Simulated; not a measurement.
# MoTe2 on MoS2: bands of a van der Waals stack, part 4 of 4

Aim: the bands of MoTe2 on MoS2, sorted by sheet, and how their edges line up. Spin–orbit coupling is left out of the bands unless a step names it.

DFT, r2SCAN, plane-wave PAW, default files, scalar-relativistic (the session's first sound run).

So far, gap on the k-mesh (eV): 1.01 in steps 2, 3 and 4.

### Step 5. With PBEsol

This step: DFT, PBEsol, plane-wave PAW, default files, scalar-relativistic.

The run is repeated with PBEsol on the same cell, to see how much the levels hang on the functional.

input.yaml

```yaml
crystal:
  lattice:
    - [6.2432520603, 0.0, 0.0]
    - [-3.1216260302, 5.4068148865, 0.0]
    - [0.0, 0.0, 23.8111240139]
  atoms:
    - { symbol: Te, position: [0.3340205016, 0.3340454928, 0.714442009] }
    - { symbol: Te, position: [0.6659545072, -2.49912e-05, 0.714442009] }
    - { symbol: Te, position: [2.49912e-05, 0.6659794984, 0.714442009] }
    - { symbol: Mo, position: [0.0, 0.0, 0.6404401525] }
    - { symbol: Mo, position: [0.3333333333, 0.6666666667, 0.6398810567] }
    - { symbol: Mo, position: [0.6666666667, 0.3333333333, 0.6399112744] }
    - { symbol: Te, position: [0.3314832683, 0.3313625176, 0.5657158598] }
    - { symbol: Te, position: [0.6686374824, 0.0001207507, 0.5657158598] }
    - { symbol: Te, position: [-0.0001207507, 0.6685167317, 0.5657158598] }
    - { symbol: S, position: [0.0, 0.0, 0.4180113244] }
    - { symbol: S, position: [-5.21889e-05, 0.4986196351, 0.4175741951] }
    - { symbol: S, position: [0.498671824, 5.21889e-05, 0.4175741951] }
    - { symbol: S, position: [0.5013803649, 0.501328176, 0.4175741951] }
    - { symbol: Mo, position: [0.3332261266, 0.1672324962, 0.3517206901] }
    - { symbol: Mo, position: [0.3333333333, 0.6666666667, 0.3516345621] }
    - { symbol: Mo, position: [0.8327675038, 0.1659936304, 0.3517206901] }
    - { symbol: Mo, position: [0.8340063696, 0.6667738734, 0.3517206901] }
    - { symbol: S, position: [0.0, 0.0, 0.2858182536] }
    - { symbol: S, position: [-0.0001040685, 0.4994026675, 0.2857324261] }
    - { symbol: S, position: [0.499506736, 0.0001040685, 0.2857324261] }
    - { symbol: S, position: [0.5005973325, 0.500493264, 0.2857324261] }
kpoints:
  mp_grid: { grid: [6, 6, 1] }
scf:
  occupations: { method: fermi_dirac, width: 0.02 }
  n_extra_bands: 24
hamiltonian:
  xc: pbesol
  pseudopotentials: { kind: paw }
output:
  forces: true
  write_potential: true
  volumetric_format: []
  eigenstates:
    kpoints:
      - [0.0, 0.0, 0.0]
      - [-0.0625, 0.0, 0.0]
      - [-0.125, 0.0, 0.0]
      - [-0.1875, 0.0, 0.0]
      - [-0.25, 0.0, 0.0]
      - [-0.3125, 0.0, 0.0]
      # [... 29 more points ...]
      - [0.0, -0.125, 0.0]
      - [0.0, -0.0625, 0.0]
    e_range: [-6.0, 4.0]
    unfold:
      supercell_matrix: [[2, 1, 0], [-1, 1, 0], [0, 0, 1]]
      layers: { axis: 3, edges: [0.001752, 0.491867, 0.998421] }
efield:
  axis: 3
  dipole_correction: true
```

Command:

```bash
dft run input.yaml --threads 4 --pin off --max-ram 14336MiB --backend cpu --events-out ev --progress --plain --runs-dir out
```

Numbers of over 12 decimals in the logs are rounded to 6 here.

Output:

```text
[...]
Crystal: 21 atoms, lattice volume = 803.771 Å³
Basis set: ecut = 420 eV, 15787 PW (Γ), exchange–correlation on 90×90×320 points (8 copies of the dense FFT grid, shifted against one another)
Bands: 145, of which v1, the nominal top of the filled ones, is band 121 counted from 1 (120 counted from 0)
Symmetry: 3 space group operations
[...]
k-points: 8 of 36 (time reversal used)
[...]
SCF iter   1: F=—  HF=-82784.246595 eV  |F-HF|=—  |Δ(HF+E_count)|=         —  Δρ=4.79e-3  dr2=4.15e-1  ethr=1.77e-3  p=0.151 e·Å  D=3.40e-2 V/Å  ΔV_dip=-0.81 eV  dr2_dipole=8.06e-2  V_vac-E_F(+/−)=4.48/5.29 eV  ⟨swp⟩=8.0  Hψ=4941  notcnv=0  defer=5
[...]
SCF iter  14: F=-82784.223345 eV  HF=-82784.223345 eV  |F-HF|=3.78e-10  |Δ(HF+E_count)|=   5.47e-9  Δρ=1.53e-6  dr2=3.42e-8  ethr=4.13e-11  p=0.026 e·Å  D=5.91e-3 V/Å  ΔV_dip=-0.14 eV  dr2_dipole=9.92e-10  V_vac-E_F(+/−)=4.58/4.72 eV  ⟨swp⟩=17.8  Hψ=9319  notcnv=0
SCF 1 converged in 14 iterations: F = -82784.223345 eV  dr2 = 3.42e-8
[...]
SCF converged after 14 iterations
Free energy (F): -82784.223345 eV
[...]
Internal energy: -82784.223345 eV  (E = F + TS)
E sigma→0 (E₀):  -82784.223345 eV
Fermi energy:    4.441345 eV
Dipole field:    D = 0.005892 V/Å  (p = 0.026170 e·Å, saw-weighted, corrected)
Work function:   Φ+ = 4.5791 eV   Φ− = 4.7194 eV
[...]
--- Forces (eV/Å), atoms counted from 1 ---
  atom   1  Te     0.00000178     0.00005663    -0.12756177
  atom   2  Te    -0.00004993    -0.00002677    -0.12756177
  atom   3  Te     0.00004815    -0.00002986    -0.12756177
  atom   4  Mo     0.00000000     0.00000000     0.03068208
  atom   5  Mo     0.00000000    -0.00000000     0.01173427
  atom   6  Mo     0.00000000    -0.00000000     0.01246435
  atom   7  Te     0.00485464     0.00724039     0.14970201
  atom   8  Te    -0.00869768     0.00058404     0.14970201
  atom   9  Te     0.00384304    -0.00782444     0.14970201
  atom  10  S     -0.00000000     0.00000000    -0.13321072
  atom  11  S     -0.00605486     0.01185043    -0.11420822
  atom  12  S      0.01329020    -0.00068156    -0.11420822
  atom  13  S     -0.00723535    -0.01116887    -0.11420822
  atom  14  Mo    -0.00223328     0.00639190    -0.01383232
  atom  15  Mo    -0.00000000     0.00000000    -0.00267381
  atom  16  Mo    -0.00441890    -0.00513002    -0.01383232
  atom  17  Mo     0.00665218    -0.00126187    -0.01383232
  atom  18  S     -0.00000000    -0.00000000     0.09371677
  atom  19  S     -0.00115378    -0.00007191     0.10167570
  atom  20  S      0.00051461     0.00103515     0.10167570
  atom  21  S      0.00063916    -0.00096324     0.10167570
  max |Σ_I F_I| component: 3.91e-5 eV/Å
--- Band table (eV; the first three rows and the last of 8) ---
  k-point 0: bands = [... 117 lower, 3.2047, 3.9172, 3.9671, 3.9671, 4.9111, 4.9187, 5.6983, 5.6983, ... 20 higher]
  k-point 1: bands = [... 117 lower, 3.4003, 3.7725, 3.8314, 3.8562, 5.1121, 5.1665, 5.6395, 5.6626, ... 20 higher]
  k-point 2: bands = [... 117 lower, 3.4681, 3.5380, 3.6085, 3.7059, 5.2974, 5.3126, 5.5076, 5.5176, ... 20 higher]
  k-point 7: bands = [... 117 lower, 3.1438, 3.1495, 3.1496, 3.2350, 5.0700, 5.0752, 5.0786, 5.1171, ... 20 higher]
```

The job ended after 3.8 min (4 threads of Arm Neoverse V2, shared host; peak memory 4.2 GiB; 15 min of CPU time).

This step gave:

```
free energy                                                         : -82784.2233 eV
Fermi energy                                                        : 4.441 eV
gap on the k-mesh                                                   : 0.9440 eV
ionisation potential, upper face                                    : 5.053 eV
upper vacuum level less the lowest empty level (Kohn–Sham affinity) : 4.109 eV
ionisation potential, lower face                                    : 5.194 eV
```

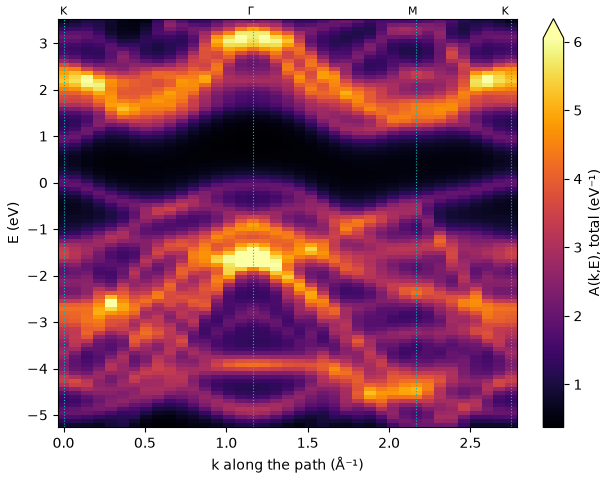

A(k,E), total over k along the path and E. Zero: valence-band maximum.

Peaks of A(k,E) at the labelled points: for each region the eleven nearest the zero at most, each over 6 % of that point's highest, and the highest may be left out; weight and spread sum the levels within three half widths or 0.3 eV, so near peaks share levels. Peaks of the spectral function, the first 40 of 73 rows:

| point | weight on | E (eV) | A (1/eV) | weight near the peak | rms spread of levels (eV) |
| --- | --- | --- | --- | --- | --- |
| K | total | -4.95 | 2.004 | 1.01 | 0.012 |
| K | total | -4.27 | 3.42 | 3.265 | 0.281 |
| K | total | -3.67 | 2.826 | 3.142 | 0.353 |
| K | total | -2.73 | 4.253 | 5.165 | 0.37 |
| K | total | -2.15 | 2.512 | 4.062 | 0.466 |
| K | total | -1.55 | 3.495 | 3.494 | 0.305 |
| K | total | -0.01 | 1.942 | 1.032 | 0.009 |
| K | total | 0.95 | 2.037 | 1 | 0.004 |
| K | total | 2.19 | 5.291 | 5.874 | 0.263 |
| K | total | 3.13 | 2.065 | 1.018 | 0.027 |
| K | top | -4.27 | 3.041 | 2.966 | 0.288 |
| K | top | -3.69 | 2.113 | 1.976 | 0.264 |
| K | top | -2.73 | 2.356 | 2.019 | 0.161 |
| K | top | -1.61 | 1.401 | 0.978 | 0.128 |
| K | top | -0.01 | 1.732 | 0.996 | 0.001 |
| K | top | 0.95 | 1.763 | 0.999 | 0.004 |
| K | top | 2.01 | 1.797 | 1.942 | 0.222 |
| K | top | 2.45 | 1.832 | 1.943 | 0.223 |
| K | bottom | -4.97 | 1.645 | 0.988 | 0.012 |
| K | bottom | -3.89 | 0.745 | 1.172 | 0.274 |
| K | bottom | -3.29 | 1.924 | 1.509 | 0.186 |
| K | bottom | -2.69 | 1.92 | 2.266 | 0.341 |
| K | bottom | -2.15 | 1.976 | 2.282 | 0.41 |
| K | bottom | -1.47 | 2.234 | 1.589 | 0.108 |
| K | bottom | 1.75 | 2.642 | 2.987 | 0.223 |
| K | bottom | 2.21 | 3.712 | 3.933 | 0.269 |
| K | bottom | 3.13 | 1.683 | 0.901 | 0.026 |
| Γ | total | -4.91 | 3.106 | 1.986 | 0.07 |
| Γ | total | -3.93 | 4.262 | 2.484 | 0.028 |
| Γ | total | -2.83 | 2.262 | 1.522 | 0.204 |
| Γ | total | -1.59 | 7.581 | 6.014 | 0.155 |
| Γ | total | -0.95 | 4.925 | 4.246 | 0.258 |
| Γ | total | -0.07 | 1.985 | 0.936 | 0.002 |
| Γ | total | 2.21 | 2.905 | 2.252 | 0.234 |
| Γ | total | 3.17 | 5.837 | 4.964 | 0.137 |
| Γ | top | -4.85 | 1.546 | 0.95 | 0.011 |
| Γ | top | -2.81 | 0.43 | 0.147 | 0.024 |
| Γ | top | -1.75 | 3.718 | 2.583 | 0.13 |
| Γ | top | -0.95 | 3.958 | 3.004 | 0.215 |
| Γ | top | -0.07 | 1.631 | 0.841 | 0.001 |

The planar mean, electrostatic potential oscillates, so the rows of the table below give means over windows of 2.5 Å about each position, cut where the curve ends. Its maxima inside the range that stand out by 2 % of the span (Å: eV): 7.4: -7.02, 9.2: -7.10, 11.6: 4.57, 13.4: 0.544, 17.0: 0.590. Its minima: 7.0: -8.93, 8.3: -19.8, 9.8: -8.97, 12.9: -2.66, 15.2: -13.4, 17.6: -2.72.

From the valence-band maximum. Planar mean, electrostatic potential against z; means over each step:

| z (Å) | planar mean, electrostatic potential (eV) |
| --- | --- |
| 0.0 | 5.16 |
| 2.5 | 5.19 |
| 5.0 | 4.01 |
| 7.5 | -11.4 |
| 10.0 | -5.49 |
| 12.5 | 1.38 |
| 15.0 | -7.59 |
| 17.5 | -0.123 |
| 20.0 | 4.98 |
| 22.5 | 5.07 |

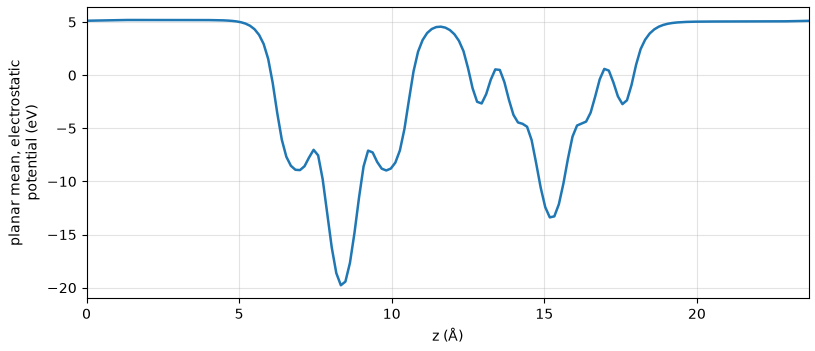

Planar mean, electrostatic potential, plotted against z.

Levels are drawn here with a half width of 0.2 eV, so heights of A(k,E) don't compare between steps with other widths.

Side by side:

| quantity | this run | base run | difference |
| --- | --- | --- | --- |
| ionisation potential, upper face (eV) | 5.0532 | 5.1209 | -0.0677 |
| upper vacuum level less the lowest empty level (Kohn–Sham affinity) (eV) | 4.1092 | 4.1064 | 0.00280 |
| gap on the k-mesh (eV) | 0.94401 | 1.0145 | -0.0705 |

The two runs differ clearly in the gap on the k-mesh: 0.944 eV against 1.01 eV.

### Step 6. Results

```
least gap of the main run, on its meshes and path            : 1.01 eV
ionisation potential, upper and lower face                   : 5.12 and 5.23 eV
strongest listed peak within 13 eV of the zero, at 1486.7 eV : 1.5 eV binding, mostly Mo 4d
strongest listed peak within 13 eV of the zero, at 21.2 eV   : 1.5 eV binding, mostly Mo 4d
Mo 4d centre of the filled part                              : -3.65 eV (5.3 states an atom)
```

**Reading.** MoTe2 on MoS2 has a gap of 1.01 eV. At 21.2 eV the valence spectrum has its highest listed peaks within 10.8 eV at 0.6 eV (Mo 4d), 1.5 eV (Mo 4d), 2.6 eV (Mo 4d), 3.4 eV (mixed, Mo 4d leading) and 4.4 eV (mixed, Mo 4d leading). At 1486.7 eV the valence spectrum has its highest listed peaks within 13 eV at 0.6 eV (Mo 4d), 1.5 eV (Mo 4d), 2.7 eV (mixed, Mo 4d leading), 3.4 eV (mixed, Te 5p leading) and 4.4 eV (mixed, Te 5p leading). The shell named is the one with most of the intensity, cross sections included, not always the one with most states there. In the main run, from 1486.7 eV towards hard X-rays the Te 5s share grows by 18 points, as its cross section falls more slowly with photon energy than those of the shells it gains on. With unfolded onto the lower sheet's zone, the ionisation potential stays within 0.02 eV. With PBEsol, the ionisation potential moves from 5.12 to 5.05 eV. Spin–orbit coupling is left out, which matters for the heavy atoms here. Semilocal Kohn–Sham gaps are too small. Each sheet is strained by 1.24 % to share the cell, which shifts its band edges from those of the free sheet. Unfolded onto one sheet's zone, the other sheet's bands appear as copies of varying weight, since they don't share its period.

[Logs are printed without paths, hosts, clocks, repeated set-up lines and the standing remarks that a program may print on its own settings, such as how far it seeks lower states.]

[Hosts, paths, dates, database ids (printed as entryN), source tags and the programs' standing remarks are cut or masked in the printed files.]

[Maps of the electrostatic potential energy from the program leave out the sawtooth potential of an applied field or a dipole correction, so their vacuum need not be flat; work functions include it.]
